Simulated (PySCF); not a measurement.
# H2O3 (SMILES OOO): levels of theory compared

Aim: a comparison of 6 runs (r2SCAN/STO-6G, MP2/STO-6G, BCCD(T)/STO-6G, CCSDT/STO-6G, CISD/STO-6G, CCSD(T)/STO-6G) of H2O3. The job is set up through a Python script.

The calculation is run with PySCF 2.14.0.

## 1. The molecule

H2O3 has 5 atoms, charge 0, and is taken as a singlet. SMILES: `OOO`. The O1–H4 distance was set to 2.712 Å, away from the relaxed value. At this shape the atoms don't form one bonded unit as the SMILES string has it.

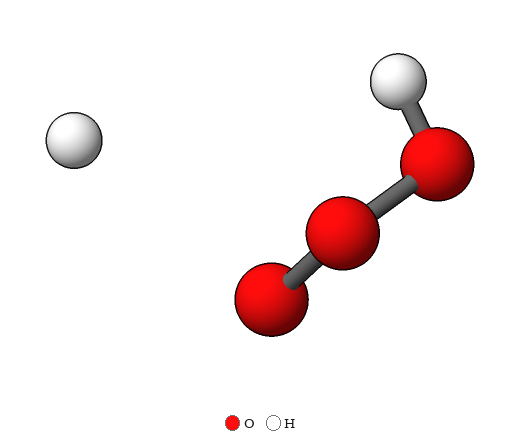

The structure, seen from a chosen angle (oxygen red, hydrogen white).

## 2. A single-point energy at r2SCAN/STO-6G (run 1)

Input file job.py:

```python
from pyscf import gto, dft

system = gto.M(
    atom='''
O     -0.666227    -3.799650     1.557488
O      0.911071    -2.559252     3.289176
O      3.380452    -2.603226     2.327003
H     -2.476316     0.053290    -1.294821
H      3.505533    -0.998754     1.455707
''',
    unit='bohr',
    basis='sto-6g',
    max_memory=1860,
    verbose=3,
    charge=0,
)

mf = dft.RKS(system, xc='r2scan')
mf.grids.level = 5
mf.conv_tol = 1e-10
mf.kernel()
if not mf.converged:
    mf = mf.newton().run(mf.mo_coeff, mf.mo_occ)

e_tot = mf.e_tot
print('Final energy', e_tot)
```

On the command line:

```bash
$ OMP_NUM_THREADS=1 python job.py
```

The log of the run:

```text
SCF not converged.
SCF energy = -225.479623996567
converged SCF energy = -225.479624031125
Final energy -225.4796240311251
```

Run time: 13 s. Hardware: 1 thread of Arm Neoverse V1, shared host; peak memory 0.26 GiB.

## 3. The energy at MP2/STO-6G (run 2)

Input file mol.xyz:

```xyz
5

O     -0.352552    -2.010688     0.824187
O      0.482118    -1.354298     1.740557
O      1.788858    -1.377568     1.231397
H     -1.310410     0.028200    -0.685190
H      1.855048    -0.528518     0.770327
```

Input file run.py:

```python
from pyscf import gto, mp

mol = gto.M(
    atom='mol.xyz',
    max_memory=1860,
    verbose=3,
    basis='sto-6g',
)

mf = mol.RHF()
mf.conv_tol = 1e-10
mf.kernel()
if not mf.converged:
    mf = mf.newton().run(mf.mo_coeff, mf.mo_occ)

pt = mp.MP2(mf, frozen=3).run()
e_tot = pt.e_tot
print('Final energy', e_tot)
```

On the command line:

```bash
$ OMP_NUM_THREADS=1 python run.py
```

The log of the run:

```text
converged SCF energy = -224.339630993351
E(RMP2) = -224.668013886568  E_corr = -0.328382893216911
E(SCS-RMP2) = -224.709150854094  E_corr = -0.369519860742454
Final energy -224.66801388656833
```

Run time: 0.89 s. Hardware: 1 thread of Arm Neoverse V1, shared host; peak memory 0.12 GiB.

Runs 3 to 5 aren't shown in full; the table further down has their settings and results.

## 4. The energy at CCSD(T)/STO-6G (run 6)

Input file start.xyz:

```xyz
5
H2O3
O     -0.352552    -2.010688     0.824187
O      0.482118    -1.354298     1.740557
O      1.788858    -1.377568     1.231397
H     -1.310410     0.028200    -0.685190
H      1.855048    -0.528518     0.770327
```

Input file input.py:

```python
from pyscf import gto, cc

mol = gto.M(
    atom='start.xyz',
    verbose=4,
    max_memory=1860,
    basis='sto-6g',
)

myscf = mol.RHF()
myscf.conv_tol = 1e-10
myscf.kernel()
if not myscf.converged:
    myscf = myscf.newton().run(myscf.mo_coeff, myscf.mo_occ)

mycc = cc.CCSD(myscf, frozen=3)
mycc.kernel()
e_t = mycc.ccsd_t()
e_tot = mycc.e_tot + e_t
print('Final energy', e_tot)
```

On the command line:

```bash
$ OMP_NUM_THREADS=1 python input.py
```

The log of the run:

```text
PySCF version 2.14.0

[INPUT] num. atoms = 5
[INPUT] num. electrons = 26
[INPUT] charge = 0
[INPUT] spin (= nelec alpha-beta = 2S) = 0
[INPUT] symmetry False subgroup None
[INPUT] Mole.unit = angstrom
[INPUT] Symbol           X                Y                Z      unit          X                Y                Z       unit  Magmom
[INPUT]  1 O     -0.352552000000  -2.010688000000   0.824187000000 AA   -0.666226724668  -3.799649641949   1.557487705427 Bohr   0.0
[INPUT]  2 O      0.482118000000  -1.354298000000   1.740557000000 AA    0.911070979723  -2.559252311046   3.289176034195 Bohr   0.0
[INPUT]  3 O      1.788858000000  -1.377568000000   1.231397000000 AA    3.380451695737  -2.603226237965   2.327003080611 Bohr   0.0
[INPUT]  4 H     -1.310410000000   0.028200000000  -0.685190000000 AA   -2.476316010891   0.053290276713  -1.294821443291 Bohr   0.0
[INPUT]  5 H      1.855048000000  -0.528518000000   0.770327000000 AA    3.505532667922  -0.998754271903   1.455707056358 Bohr   0.0

[... 58 lines left out ...]
converged SCF energy = -224.339630993351
[... 12 lines left out ...]
Init t2, MP2 energy = -224.668013867324  E_corr(MP2) -0.328382873972082
[... 24 lines left out ...]
CCSD converged
[... 2 lines left out ...]
Final energy -224.76101915304497
```

It took 1.1 s on 1 thread of Arm Neoverse V1, shared host; peak memory 0.12 GiB.

## 5. The series

| run | level | integration grid | frozen core orbitals | energy (Eh) | dipole moment (D) of the reference | HOMO energy (eV) | LUMO energy (eV) | wall time |
| --- | --- | --- | --- | --- | --- | --- | --- | --- |
| 1 | r2SCAN/STO-6G | 5 | – | -225.479624 | 1.66 | -3.11 | -2.52 | 13 s |
| 2 | MP2/STO-6G | – | 3 | -224.668014 | 2.01 | -5.69 | 0.31 | 0.89 s |
| 3 | BCCD(T)/STO-6G | – | 3 | -224.758001 | – | – | – | 1.7 s |
| 4 | CCSDT/STO-6G | – | 3 | -224.754293 | 2.01 | -5.69 | 0.31 | 3.3 s |
| 5 | CISD/STO-6G | – | 3 | -224.678928 | 2.01 | -5.69 | 0.31 | 0.81 s |
| 6 | CCSD(T)/STO-6G | – | 3 | -224.761019 | 2.01 | -5.69 | 0.31 | 1.1 s |

## 6. Outcome

| quantity | value |
| --- | --- |
| run 6: total energy | -224.76102 Eh |
| run 6: dipole moment (Hartree–Fock density) | 2.01 D |
| run 6: HOMO energy (Hartree–Fock orbitals) | -5.69 eV |
| run 6: LUMO energy (Hartree–Fock orbitals) | 0.31 eV |
| run 6: HOMO–LUMO gap (Hartree–Fock orbitals) | 6.01 eV |
| run 6: correlation energy (3 core orbitals frozen) | -421.4 mEh |
| run 6: (T) correction | -21.00 mEh |
| run 6: T1 diagnostic | 0.023 |

In words: In run 6 the T1 diagnostic is large, so a single reference may not serve. In runs 1, 2, 3, 4, 5, 6 the basis is minimal, so dipoles, gaps and forces are rough. All runs together took 21 s, the longest 13 s.
